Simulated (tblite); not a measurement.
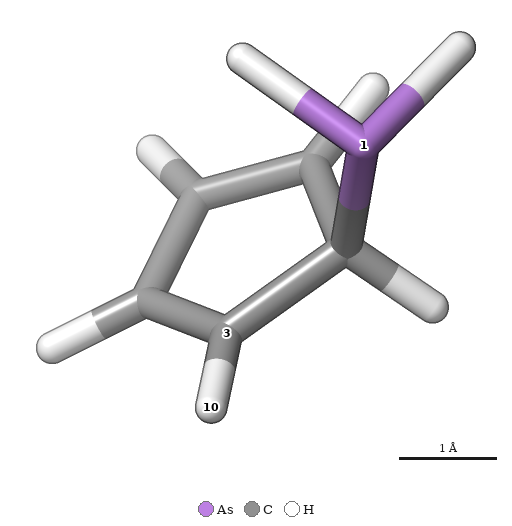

Fig. 1: The structure as given in the input (stick view, seen at a tilt; atoms are numbered from 1 in the order of the input).

## Run report: C₅H₇As, geometry relaxation

System: C₅H₇As.
Method: GFN2-xTB geometry optimisation, gas phase (tblite 0.8.0).

Input file:
```
{"job": {"xc": "GFN2-xTB", "basis": "xTB", "kind": "relax"}, "charge": 0, "multiplicity": 1}
As     1.603000     1.669100    -0.080100
C      0.496200     0.167700    -0.743400
C      0.818900    -1.083600     0.037000
C     -0.267000    -1.498500     0.665600
C     -1.368900    -0.604700     0.405300
C     -0.949000     0.357100    -0.408800
H      0.663400     2.737800    -0.753300
H      0.842100     1.747600     1.292000
H      0.649400     0.001200    -1.822000
H      1.768600    -1.573600     0.069500
H     -0.312000    -2.389000     1.298500
H     -2.378700    -0.696500     0.783900
H     -1.570500     1.166000    -0.761900
```

The first line tells a small driver script what to run in tblite; the rest is the geometry in Å.

Machine: 1 CPU thread, shared host.

Run as:
```bash
OMP_NUM_THREADS=1 python <driver script> task.json out
```

What the program printed:
```
step      E/eV     max force
  0    -451.19958    1.653
  1    -451.25521    0.968
  2    -451.28949    0.497
  3    -451.31559    0.354
  4    -451.32443    0.435
  5    -451.34600    0.355
  6    -451.35189    0.162
  7    -451.35385    0.109
  8    -451.35469    0.094
  9    -451.35559    0.096
 10    -451.35713    0.103
 11    -451.35822    0.107
 12    -451.35933    0.099
 13    -451.36029    0.077
 14    -451.36112    0.074
 15    -451.36165    0.066
 16    -451.36200    0.049
 17    -451.36233    0.046
 18    -451.36276    0.065
 19    -451.36324    0.085
 20    -451.36363    0.063
 21    -451.36388    0.047
 22    -451.36406    0.046
 23    -451.36429    0.060
 24    -451.36462    0.080
 25    -451.36509    0.076
 26    -451.36562    0.074
 27    -451.36609    0.069
 28    -451.36644    0.071
 29    -451.36668    0.051
 30    -451.36686    0.029
 31    -451.36696    0.021
 32    -451.36700    0.021
 33    -451.36703    0.015
 34    -451.36705    0.012
 35    -451.36706    0.011
 36    -451.36708    0.010
 37    -451.36709    0.011
 38    -451.36711    0.012
 39    -451.36713    0.011
 40    -451.36715    0.009
 41    -451.36716    0.011
 42    -451.36718    0.013
 43    -451.36720    0.015
 44    -451.36723    0.014
 45    -451.36726    0.013
 46    -451.36728    0.016
 47    -451.36731    0.014
 48    -451.36733    0.008
 49    -451.36734    0.006
 50    -451.36734    0.005
 51    -451.36734    0.007
 52    -451.36735    0.006
 53    -451.36735    0.006
 54    -451.36736    0.005
 55    -451.36736    0.005
 56    -451.36737    0.006
 57    -451.36738    0.009
 58    -451.36739    0.011
 59    -451.36740    0.009
 60    -451.36741    0.009
 61    -451.36742    0.008
 62    -451.36743    0.011
 63    -451.36744    0.011
 64    -451.36744    0.006
 65    -451.36745    0.005
 66    -451.36745    0.004
 67    -451.36745    0.004
 68    -451.36745    0.003
 69    -451.36745    0.003
```

Trajectory as extended XYZ (Å, eV, eV/Å), 12 frames, from step=0 to step=69:
```
13
Properties=species:S:1:pos:R:3:forces:R:3 step=0 energy=-451.19958
As    1.6030    1.6691   -0.0801   -0.5990   0.5810   0.2530
C     0.4962    0.1677   -0.7434   -0.4020  -0.7980   0.2050
C     0.8189   -1.0836    0.0370    0.4270   0.7370  -0.7800
C    -0.2670   -1.4985    0.6656   -0.8900  -0.9180   1.0480
C    -1.3689   -0.6047    0.4053   -0.3150  -0.5140   0.4100
C    -0.9490    0.3571   -0.4088    0.2580   0.6170  -0.5750
H     0.6634    2.7378   -0.7533    0.4150  -0.4220   0.4860
H     0.8421    1.7476    1.2920    0.3030   0.0790  -0.7710
H     0.6494    0.0012   -1.8220    0.1240   0.2690   0.2420
H     1.7686   -1.5736    0.0695    0.3420   0.0280  -0.1840
H    -0.3120   -2.3890    1.2985   -0.1370   0.4280  -0.2260
H    -2.3787   -0.6965    0.7839    0.2540  -0.1270   0.0570
H    -1.5705    1.1660   -0.7619    0.2190   0.0410  -0.1650
13
Properties=species:S:1:pos:R:3:forces:R:3 step=6 energy=-451.35189
As    1.5894    1.6762   -0.0808    0.0960  -0.0890  -0.0060
C     0.4714    0.1382   -0.7297   -0.0360  -0.0770  -0.0960
C     0.8065   -1.0970    0.0252   -0.0270   0.1450  -0.0510
C    -0.2813   -1.5123    0.6950   -0.0580  -0.0060  -0.0310
C    -1.3786   -0.6176    0.4176    0.1020   0.0430  -0.0650
C    -0.9627    0.3468   -0.4233    0.1220  -0.0820   0.0680
H     0.6811    2.7077   -0.6813   -0.0450   0.0600  -0.0130
H     0.8494    1.7790    1.2081   -0.0410   0.0630   0.1240
H     0.6837    0.0545   -1.8023    0.0120   0.0320   0.0500
H     1.7871   -1.5417    0.0224    0.0030  -0.0500  -0.0450
H    -0.3478   -2.3852    1.3215   -0.0350   0.0480   0.0430
H    -2.3700   -0.7248    0.8154   -0.0560  -0.0380   0.0840
H    -1.5325    1.1767   -0.8055   -0.0380  -0.0480  -0.0610
13
Properties=species:S:1:pos:R:3:forces:R:3 step=12 energy=-451.35933
As    1.5875    1.6670   -0.0680    0.0300   0.0020   0.0140
C     0.4691    0.1315   -0.7396    0.0030   0.0340   0.0150
C     0.8051   -1.0966    0.0181   -0.0160  -0.0310  -0.0570
C    -0.2828   -1.5107    0.6904    0.0330   0.0170   0.0620
C    -1.3768   -0.6168    0.4185    0.0140   0.0080   0.0200
C    -0.9586    0.3433   -0.4244   -0.0390  -0.0230  -0.0880
H     0.6859    2.7105   -0.6721    0.0050   0.0050   0.0000
H     0.8496    1.8006    1.2271   -0.0240  -0.0100   0.0270
H     0.6947    0.0685   -1.8093   -0.0100   0.0080   0.0310
H     1.7798   -1.5524   -0.0007    0.0300  -0.0440  -0.0120
H    -0.3591   -2.3657    1.3373    0.0350  -0.0410   0.0290
H    -2.3616   -0.7324    0.8356   -0.0120   0.0370  -0.0030
H    -1.5372    1.1537   -0.8307   -0.0480   0.0390  -0.0380
13
Properties=species:S:1:pos:R:3:forces:R:3 step=18 energy=-451.36276
As    1.5866    1.6628   -0.0520   -0.0460  -0.0200   0.0000
C     0.4649    0.1288   -0.7443    0.0390   0.0510   0.0070
C     0.8032   -1.1020    0.0076    0.0220  -0.0050   0.0080
C    -0.2768   -1.5033    0.7004   -0.0280  -0.0170   0.0140
C    -1.3726   -0.6116    0.4229   -0.0180  -0.0020   0.0110
C    -0.9649    0.3365   -0.4401   -0.0110   0.0010   0.0360
H     0.6941    2.7117   -0.6659    0.0220  -0.0170   0.0220
H     0.8427    1.8053    1.2427   -0.0200  -0.0300  -0.0270
H     0.6999    0.0799   -1.8096    0.0220   0.0020  -0.0580
H     1.7748   -1.5686   -0.0192   -0.0150   0.0160  -0.0120
H    -0.3483   -2.3589    1.3502    0.0220   0.0270   0.0000
H    -2.3571   -0.7213    0.8432   -0.0040   0.0180   0.0030
H    -1.5509    1.1411   -0.8535    0.0140  -0.0240  -0.0050
13
Properties=species:S:1:pos:R:3:forces:R:3 step=25 energy=-451.36509
As    1.5811    1.6504   -0.0356    0.0070  -0.0180   0.0180
C     0.4649    0.1303   -0.7560   -0.0320  -0.0690  -0.0040
C     0.8022   -1.1007   -0.0026    0.0080  -0.0150   0.0420
C    -0.2715   -1.4946    0.7063   -0.0160   0.0150   0.0020
C    -1.3704   -0.6043    0.4302    0.0230   0.0140  -0.0130
C    -0.9646    0.3357   -0.4438   -0.0140  -0.0090  -0.0230
H     0.7075    2.7091   -0.6514   -0.0110   0.0180  -0.0040
H     0.8112    1.7788    1.2430   -0.0130  -0.0160   0.0020
H     0.7076    0.0866   -1.8217   -0.0210   0.0100   0.0060
H     1.7711   -1.5725   -0.0356   -0.0070   0.0200  -0.0040
H    -0.3293   -2.3430    1.3679   -0.0070   0.0410  -0.0260
H    -2.3567   -0.7020    0.8540    0.0730  -0.0070  -0.0090
H    -1.5575    1.1266   -0.8723    0.0100   0.0150   0.0130
13
Properties=species:S:1:pos:R:3:forces:R:3 step=31 energy=-451.36696
As    1.5723    1.6329   -0.0172    0.0010   0.0070  -0.0020
C     0.4617    0.1230   -0.7712   -0.0100  -0.0040  -0.0170
C     0.8039   -1.1010   -0.0099    0.0010   0.0130  -0.0090
C    -0.2655   -1.4824    0.7115    0.0170   0.0050  -0.0010
C    -1.3622   -0.5940    0.4326   -0.0040  -0.0090   0.0010
C    -0.9649    0.3344   -0.4570    0.0020  -0.0030  -0.0010
H     0.7187    2.7089   -0.6370   -0.0070  -0.0060   0.0040
H     0.7728    1.7429    1.2440    0.0000   0.0020   0.0110
H     0.7072    0.0902   -1.8355    0.0050  -0.0050  -0.0060
H     1.7731   -1.5699   -0.0479    0.0060  -0.0080   0.0060
H    -0.3220   -2.3188    1.3857   -0.0030  -0.0100   0.0060
H    -2.3404   -0.6896    0.8696   -0.0180   0.0080   0.0070
H    -1.5592    1.1239   -0.8855    0.0110   0.0100   0.0000
13
Properties=species:S:1:pos:R:3:forces:R:3 step=37 energy=-451.36709
As    1.5706    1.6324   -0.0164   -0.0080  -0.0020  -0.0060
C     0.4609    0.1214   -0.7743    0.0080   0.0060   0.0040
C     0.8044   -1.1006   -0.0108   -0.0040  -0.0010  -0.0050
C    -0.2644   -1.4812    0.7121   -0.0010  -0.0020  -0.0040
C    -1.3623   -0.5940    0.4327    0.0020   0.0060  -0.0030
C    -0.9652    0.3332   -0.4584    0.0090   0.0040  -0.0050
H     0.7161    2.7080   -0.6350   -0.0070  -0.0020   0.0040
H     0.7714    1.7408    1.2458    0.0020  -0.0020   0.0000
H     0.7082    0.0890   -1.8385    0.0000  -0.0020   0.0070
H     1.7738   -1.5700   -0.0470    0.0000  -0.0020   0.0000
H    -0.3211   -2.3177    1.3864    0.0020  -0.0040   0.0070
H    -2.3406   -0.6869    0.8712   -0.0010   0.0020   0.0020
H    -1.5562    1.1261   -0.8854   -0.0020  -0.0010  -0.0010
13
Properties=species:S:1:pos:R:3:forces:R:3 step=43 energy=-451.36720
As    1.5674    1.6328   -0.0178    0.0060   0.0060   0.0060
C     0.4624    0.1202   -0.7760    0.0030  -0.0010   0.0030
C     0.8043   -1.1020   -0.0125    0.0070  -0.0040   0.0090
C    -0.2645   -1.4812    0.7111   -0.0050   0.0050   0.0090
C    -1.3611   -0.5918    0.4320   -0.0020  -0.0010   0.0050
C    -0.9632    0.3341   -0.4604   -0.0080  -0.0060   0.0040
H     0.7064    2.7061   -0.6303   -0.0070   0.0020  -0.0010
H     0.7720    1.7368    1.2478    0.0050  -0.0070  -0.0040
H     0.7105    0.0865   -1.8394    0.0030   0.0030  -0.0100
H     1.7735   -1.5718   -0.0465   -0.0010  -0.0020  -0.0060
H    -0.3196   -2.3161    1.3885   -0.0060   0.0090  -0.0110
H    -2.3389   -0.6812    0.8728    0.0040  -0.0010  -0.0030
H    -1.5536    1.1279   -0.8870    0.0020  -0.0050  -0.0010
13
Properties=species:S:1:pos:R:3:forces:R:3 step=50 energy=-451.36734
As    1.5647    1.6365   -0.0201   -0.0010  -0.0010  -0.0030
C     0.4653    0.1187   -0.7777   -0.0040  -0.0010   0.0000
C     0.8056   -1.1027   -0.0120    0.0000   0.0000   0.0010
C    -0.2639   -1.4783    0.7127    0.0000  -0.0010   0.0010
C    -1.3592   -0.5880    0.4326    0.0010  -0.0010   0.0010
C    -0.9604    0.3342   -0.4629   -0.0040   0.0020   0.0030
H     0.6901    2.7041   -0.6238    0.0010   0.0040   0.0010
H     0.7753    1.7275    1.2497    0.0040  -0.0030   0.0020
H     0.7146    0.0847   -1.8410    0.0010  -0.0010   0.0000
H     1.7729   -1.5763   -0.0486   -0.0010   0.0020   0.0010
H    -0.3223   -2.3129    1.3896    0.0020   0.0010   0.0010
H    -2.3367   -0.6747    0.8744    0.0020  -0.0020  -0.0030
H    -1.5502    1.1276   -0.8906    0.0010   0.0010  -0.0050
13
Properties=species:S:1:pos:R:3:forces:R:3 step=56 energy=-451.36737
As    1.5638    1.6369   -0.0215    0.0030   0.0020  -0.0040
C     0.4649    0.1184   -0.7783    0.0000   0.0000  -0.0020
C     0.8054   -1.1024   -0.0117   -0.0010   0.0040  -0.0020
C    -0.2640   -1.4774    0.7135    0.0030   0.0020  -0.0040
C    -1.3592   -0.5873    0.4330   -0.0010   0.0000  -0.0040
C    -0.9607    0.3344   -0.4634    0.0040  -0.0010  -0.0050
H     0.6872    2.7056   -0.6213    0.0020  -0.0030   0.0050
H     0.7784    1.7239    1.2508    0.0010   0.0000   0.0020
H     0.7152    0.0835   -1.8416   -0.0050   0.0000   0.0040
H     1.7726   -1.5760   -0.0485    0.0010   0.0000   0.0020
H    -0.3221   -2.3118    1.3904    0.0000  -0.0010   0.0040
H    -2.3366   -0.6748    0.8741   -0.0040   0.0010   0.0010
H    -1.5494    1.1275   -0.8934   -0.0030  -0.0030   0.0020
13
Properties=species:S:1:pos:R:3:forces:R:3 step=62 energy=-451.36743
As    1.5647    1.6374   -0.0255    0.0000  -0.0070   0.0080
C     0.4643    0.1185   -0.7799    0.0010   0.0010  -0.0010
C     0.8055   -1.1003   -0.0108    0.0010  -0.0040   0.0000
C    -0.2639   -1.4752    0.7142   -0.0020   0.0000   0.0040
C    -1.3601   -0.5870    0.4310    0.0010   0.0010   0.0040
C    -0.9617    0.3335   -0.4665   -0.0030   0.0010   0.0030
H     0.6823    2.7076   -0.6122   -0.0040   0.0000  -0.0020
H     0.7879    1.7161    1.2533    0.0050   0.0010  -0.0040
H     0.7135    0.0806   -1.8429    0.0030   0.0030  -0.0080
H     1.7728   -1.5738   -0.0462    0.0030   0.0030   0.0020
H    -0.3210   -2.3078    1.3937   -0.0020   0.0010  -0.0010
H    -2.3376   -0.6741    0.8727    0.0010   0.0000  -0.0050
H    -1.5510    1.1251   -0.8983   -0.0040   0.0000   0.0010
13
Properties=species:S:1:pos:R:3:forces:R:3 step=69 energy=-451.36745
As    1.5651    1.6365   -0.0270    0.0000   0.0000   0.0010
C     0.4639    0.1183   -0.7813    0.0000   0.0020   0.0010
C     0.8055   -1.0998   -0.0108    0.0000   0.0000   0.0000
C    -0.2638   -1.4739    0.7150   -0.0010   0.0000   0.0000
C    -1.3602   -0.5863    0.4306    0.0000  -0.0010   0.0000
C    -0.9621    0.3335   -0.4677   -0.0020  -0.0020   0.0000
H     0.6793    2.7074   -0.6080    0.0000  -0.0020  -0.0010
H     0.7931    1.7121    1.2544    0.0010  -0.0010   0.0000
H     0.7132    0.0803   -1.8446    0.0000   0.0010   0.0000
H     1.7737   -1.5718   -0.0445   -0.0020   0.0010   0.0000
H    -0.3210   -2.3057    1.3954    0.0000   0.0020  -0.0010
H    -2.3382   -0.6738    0.8710    0.0020   0.0000   0.0000
H    -1.5528    1.1238   -0.9002    0.0020   0.0000   0.0000
```

Summary:

| quantity | value |
| --- | --- |
| outcome | converged |
| total energy | −451.3675 eV |
| peak memory | 0.18 GiB |

Timing: the GFN2-xTB geometry optimisation behind this (13 atoms in its input) took 0.26 s on one thread of Intel Xeon Platinum 8581C. The machine was shared with other jobs.
